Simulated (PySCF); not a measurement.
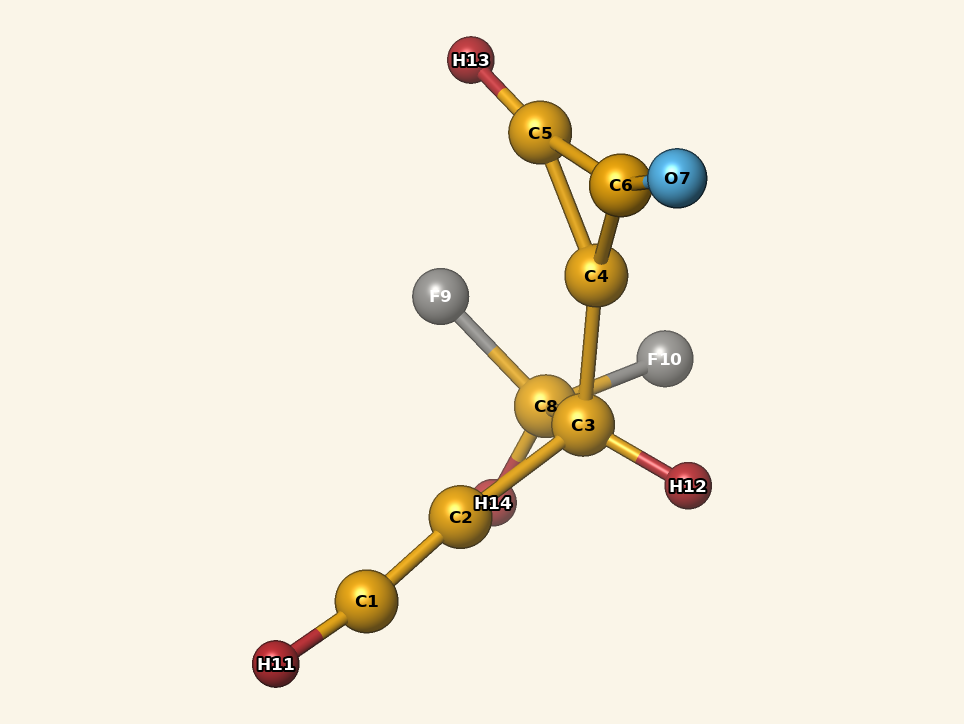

C8 lies behind C3. The molecule seen a little off the C3–C8 bond, C3 in front. Depth is shown by fading: the farther an atom, the more it takes the colour of the background. Geometry: a frame of a GFN2-xTB molecular-dynamics simulation, not a minimum.

**What is the torsion angle C4–C3–C8–F9? The sign is positive where the front bond must turn clockwise to cover the back bond.**

−43°, synclinal (gauche).

Timing: the PBE0/pcSseg-1 NMR shielding run behind this (14 atoms in its input) took 74 s of wall time on one thread (processor not recorded).
